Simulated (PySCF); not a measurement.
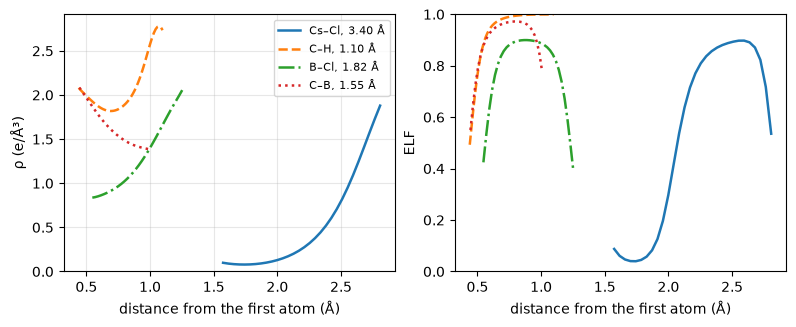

*C2H6BClCs (charge +1). Electron density and ELF along straight lines between neighbouring atoms. The curves leave out the atomic cores.*

Geometry: PBE0-D3(BJ)/def2-SVP; core potentials replace the inner electrons of Cs.

Theory: DFT single point, gas phase, functional wB97X in PySCF 2.14.0, density-fitted response routines.

```xyz
11

C    -1.2179   -0.7671   -0.3149
B    -0.2355    0.4286   -0.3566
C     1.1447    0.5184    0.3509
Cl   -0.7712    1.8643   -1.3421
H    -1.8323   -0.8818   -1.2186
H    -0.7152   -1.7154   -0.0746
H    -1.9201   -0.5670    0.5185
H     1.5214    1.5349    0.5297
H     1.8709    0.0061   -0.3099
H     1.1533   -0.0488    1.2943
Cs    0.5323    4.9602   -1.8852
```

> What kind of bonding do the profiles show?

Cs–Cl (3.40 Å): ρ at the midpoint is about 0.08 e/Å³; the ELF is about 0.05 at the midpoint (a largely ionic contact).
C–H (1.10 Å): ρ at the midpoint is about 1.9 e/Å³; the ELF climbs to about 1 towards the hydrogen, as it does in any bond to H; an ordinary covalent bond to hydrogen.
B–Cl (1.82 Å): ρ at the midpoint is about 1.2 e/Å³; the ELF peaks at about 0.90 between the atoms, as expected for a polar covalent bond.
C–B (1.55 Å): the density is about 1.5 e/Å³ at the midpoint; the ELF peaks at about 1 between the atoms; a shared electron pair.

Run time: the PySCF run behind this (11 atoms in its input) took 14 s of wall time on one thread of Arm Neoverse V1, with a peak memory of 0.91 GiB. The host was shared with other jobs.
